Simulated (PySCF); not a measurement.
## Geometry relaxation of GaNH5F

System: GaNH5F, SMILES [NH3+][GaH2-][F].
Method: PBE0-D3(BJ)/def2-SVP geometry optimisation, gas phase (PySCF 2.14.0).

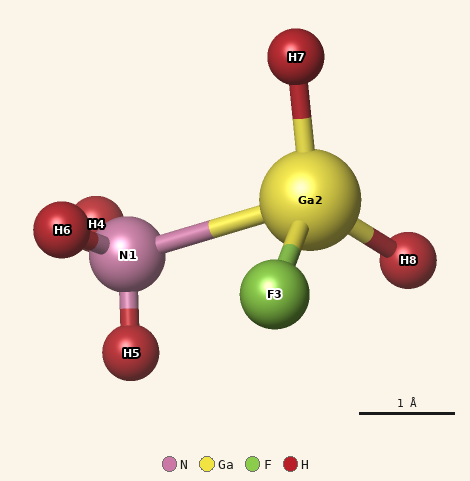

**Figure 1.** The structure as given in the input (ball-and-stick view, seen at a tilt; atoms are numbered from 1 in the order of the input). Sticks mark near contacts. Bond lengths as drawn: F–Ga 1.76 Å, Ga–H 1.53 Å, Ga–N 2.20 Å and H–N 1.00 to 1.04 Å.

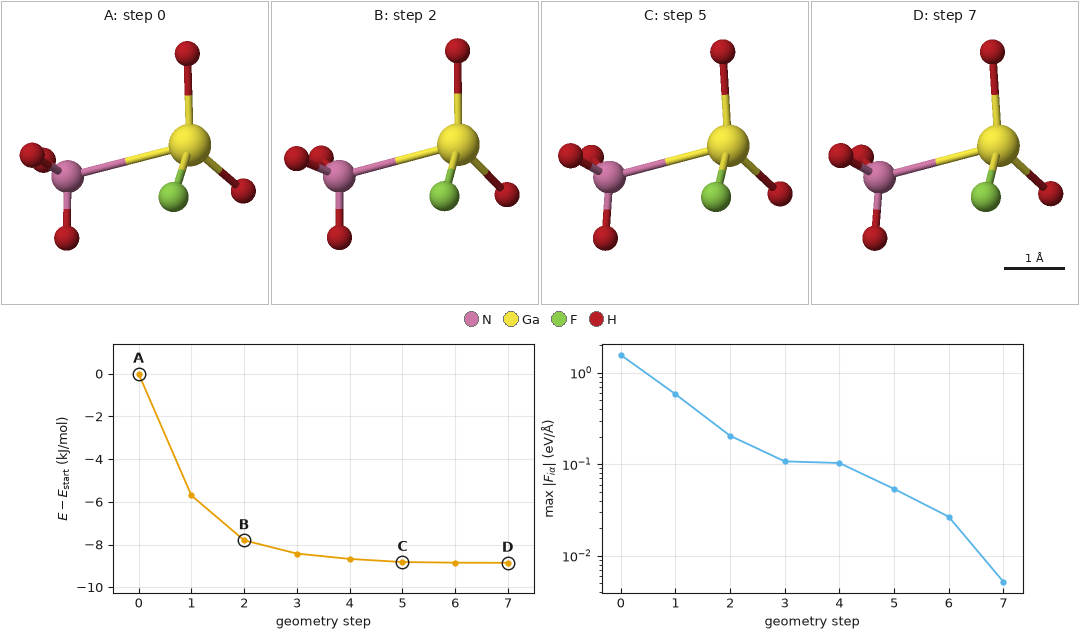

**Figure 2.** Frames of the relaxation (ball-and-stick view, seen at a tilt) above the curves, on which the letters mark them (steps are counted from 0).

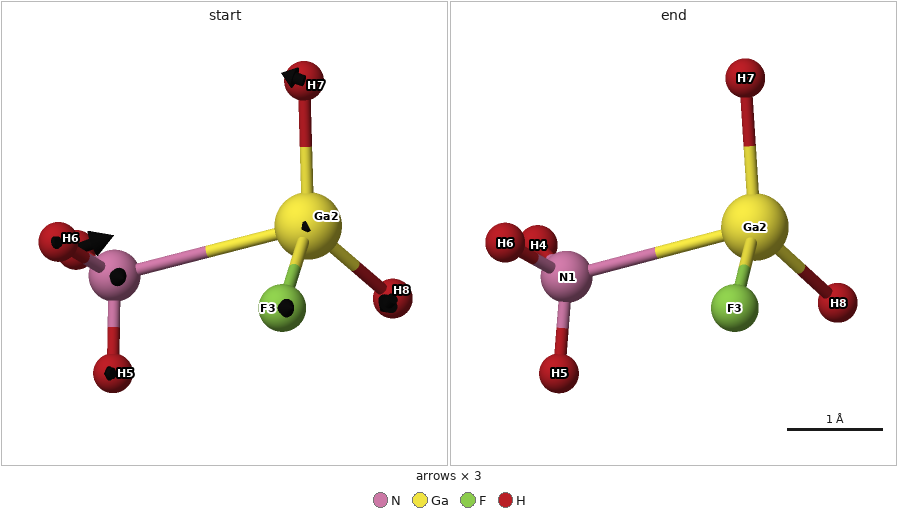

**Figure 3.** Before (left) and after (right) the relaxation, at one scale (ball-and-stick view, seen at a tilt). The black arrows give the displacements, magnified 3 times. After 7 geometry steps the energy has fallen by 8.86 kJ/mol. Largest force component: 1.6 eV/Å at the start, 0.0052 eV/Å at the end. The largest move after the best rigid fit is that of H4, 0.14 Å. By element the largest moves are H 0.14 Å, N 0.07 Å, F 0.06 Å, Ga 0.03 Å. Among the contacts that change: N1–Ga2 2.201 → 2.133 Å, Ga2–H7 1.533 → 1.574 Å, Ga2–F3 1.758 → 1.788 Å, N1–H6 1.042 → 1.020 Å. Among the angles that change: Ga2–N1–H4 124.4° → 116.3°, Ga2–N1–H5 103.1° → 108.4°. (Atoms are counted from 1 in the order of the input.)

These pictures come from the run below.

**Input file**
```
{"job": {"xc": "PBE0", "basis": "def2-SVP", "d3": "d3bj", "grid": 1, "shake": 0.01, "kind": "geom"}, "charge": 0, "multiplicity": 1}
N      1.064930     0.036810     0.106980
Ga    -1.113320    -0.250220    -0.027790
F     -1.252000     1.315060    -0.815900
H      1.699700    -0.624800     0.514670
H      1.336940     0.225270    -0.869890
H      1.151730     0.949770     0.600740
H     -1.573760    -0.248420     1.434860
H     -1.259090    -1.422620    -0.996130
```

The first line tells a small driver script what to run in PySCF; the rest is the geometry in Å.

Run as:
```bash
OMP_NUM_THREADS=1 python <driver script> task.json out
```

**What the program printed**
```
step   0  E = -2081.72962532  max force = 0.030458
step   1  E = -2081.73179620  max force = 0.011351
step   2  E = -2081.73259686  max force = 0.003984
step   3  E = -2081.73283319  max force = 0.002089
step   4  E = -2081.73292858  max force = 0.002004
step   5  E = -2081.73298442  max force = 0.001047
step   6  E = -2081.73299556  max force = 0.000518
step   7  E = -2081.73299832  max force = 0.000101
optimisation converged
```

**Trajectory as extended XYZ (Å, eV, eV/Å), 8 frames, from step=0 to step=7**
```
8
Properties=species:S:1:pos:R:3:forces:R:3 step=0 energy=-56646.74842
N     1.0649    0.0368    0.1070   -0.7928   1.5662  -0.4815
Ga   -1.1133   -0.2502   -0.0278    0.3929  -0.2764   0.2544
F    -1.2520    1.3151   -0.8159    0.0316   0.7121  -0.3236
H     1.6997   -0.6248    0.5147    0.4091  -0.4890   0.2809
H     1.3369    0.2253   -0.8699    0.0018  -0.1814   0.4659
H     1.1517    0.9498    0.6007    0.0378  -0.8234  -0.3377
H    -1.5738   -0.2484    1.4349   -0.1007   0.0470   0.6202
H    -1.2591   -1.4226   -0.9961    0.0204  -0.5552  -0.4786
8
Properties=species:S:1:pos:R:3:forces:R:3 step=1 energy=-56646.80750
N     1.0111    0.0485    0.0532    0.1284  -0.3055  -0.0642
Ga   -1.1145   -0.1887    0.0512    0.0581   0.5057  -0.2472
F    -1.2506    1.4204   -0.7831   -0.0251  -0.5837   0.2883
H     1.5567   -0.7192    0.4475   -0.0561  -0.0554  -0.0618
H     1.2459    0.1170   -0.9369    0.0357  -0.0369  -0.0649
H     1.3602    0.9004    0.4801   -0.1377   0.3051   0.1747
H    -1.5380   -0.1714    1.5717    0.0298   0.0276  -0.1117
H    -1.2159   -1.4266   -0.9367   -0.0331   0.1431   0.0869
8
Properties=species:S:1:pos:R:3:forces:R:3 step=2 energy=-56646.82928
N     1.0190    0.0425    0.0491    0.1356  -0.0466  -0.0336
Ga   -1.1029   -0.1893    0.0466    0.0065   0.2049  -0.0680
F    -1.2665    1.4011   -0.7699   -0.0137  -0.1459   0.0494
H     1.5615   -0.7267    0.4440   -0.0300   0.0034  -0.0101
H     1.2642    0.1167   -0.9398    0.0286   0.0090   0.0278
H     1.3346    0.9064    0.4943   -0.1408  -0.0252   0.0056
H    -1.5248   -0.1554    1.5594    0.0281  -0.0095   0.0208
H    -1.2302   -1.4149   -0.9365   -0.0142   0.0099   0.0080
8
Properties=species:S:1:pos:R:3:forces:R:3 step=3 energy=-56646.83571
N     1.0213    0.0363    0.0443    0.0438  -0.0119  -0.0503
Ga   -1.0991   -0.1816    0.0418    0.0143  -0.0713   0.0213
F    -1.2750    1.3913   -0.7801   -0.0207   0.1074  -0.0387
H     1.5593   -0.7321    0.4452   -0.0106   0.0150   0.0174
H     1.2855    0.1231   -0.9383    0.0253   0.0203   0.0303
H     1.3006    0.9021    0.5080   -0.0419  -0.0323   0.0000
H    -1.4917   -0.1535    1.5621    0.0132   0.0117   0.0346
H    -1.2458   -1.4052   -0.9359   -0.0235  -0.0389  -0.0146
8
Properties=species:S:1:pos:R:3:forces:R:3 step=4 energy=-56646.83831
N     1.0252    0.0313    0.0393   -0.0272   0.0037  -0.0444
Ga   -1.0967   -0.1822    0.0354   -0.0109  -0.1024   0.0277
F    -1.2850    1.3929   -0.7791    0.0016   0.1031  -0.0465
H     1.5604   -0.7341    0.4482    0.0005   0.0058   0.0182
H     1.3075    0.1294   -0.9366    0.0268   0.0134   0.0142
H     1.2795    0.8966    0.5164    0.0019  -0.0109   0.0068
H    -1.4694   -0.1458    1.5623    0.0170  -0.0002   0.0216
H    -1.2666   -1.4078   -0.9386   -0.0097  -0.0124   0.0024
8
Properties=species:S:1:pos:R:3:forces:R:3 step=5 energy=-56646.83983
N     1.0249    0.0274    0.0335   -0.0447   0.0275  -0.0160
Ga   -1.0977   -0.1825    0.0293   -0.0056  -0.0538   0.0010
F    -1.2863    1.3972   -0.7837    0.0094   0.0232  -0.0031
H     1.5563   -0.7353    0.4517    0.0063  -0.0036   0.0076
H     1.3288    0.1372   -0.9343    0.0181   0.0019   0.0030
H     1.2587    0.8909    0.5243    0.0196  -0.0065   0.0002
H    -1.4400   -0.1444    1.5652    0.0036   0.0050  -0.0004
H    -1.2900   -1.4100   -0.9390   -0.0066   0.0063   0.0077
8
Properties=species:S:1:pos:R:3:forces:R:3 step=6 energy=-56646.84013
N     1.0243    0.0271    0.0314   -0.0267   0.0112  -0.0068
Ga   -1.0983   -0.1848    0.0279   -0.0037  -0.0084  -0.0013
F    -1.2841    1.3986   -0.7815    0.0070  -0.0044   0.0023
H     1.5552   -0.7349    0.4520    0.0040  -0.0040   0.0002
H     1.3350    0.1395   -0.9339    0.0091  -0.0036  -0.0020
H     1.2564    0.8894    0.5248    0.0100   0.0041   0.0045
H    -1.4341   -0.1431    1.5653    0.0019  -0.0014  -0.0014
H    -1.2994   -1.4115   -0.9388   -0.0016   0.0065   0.0045
8
Properties=species:S:1:pos:R:3:forces:R:3 step=7 energy=-56646.84021
N     1.0233    0.0273    0.0303   -0.0052   0.0048  -0.0005
Ga   -1.0990   -0.1851    0.0283    0.0020   0.0043  -0.0008
F    -1.2813    1.3990   -0.7807    0.0007  -0.0049   0.0032
H     1.5540   -0.7349    0.4511    0.0009  -0.0016  -0.0013
H     1.3362    0.1396   -0.9344    0.0017  -0.0029  -0.0009
H     1.2570    0.8891    0.5243    0.0015  -0.0003   0.0005
H    -1.4318   -0.1437    1.5663   -0.0003  -0.0006  -0.0005
H    -1.3034   -1.4109   -0.9381   -0.0012   0.0014   0.0004
```

**Key numbers**

| quantity | value |
| --- | --- |
| outcome | converged |
| total energy | −2081.732998 hartree |
| dipole moment | 5.67 D |
| point group | Cs |
| hardware | 1 CPU thread, shared host |
| wall time | 15 s |
| peak memory | 0.36 GiB |

Hardware used: one thread of Arm Neoverse V2. The machine was shared with other jobs.
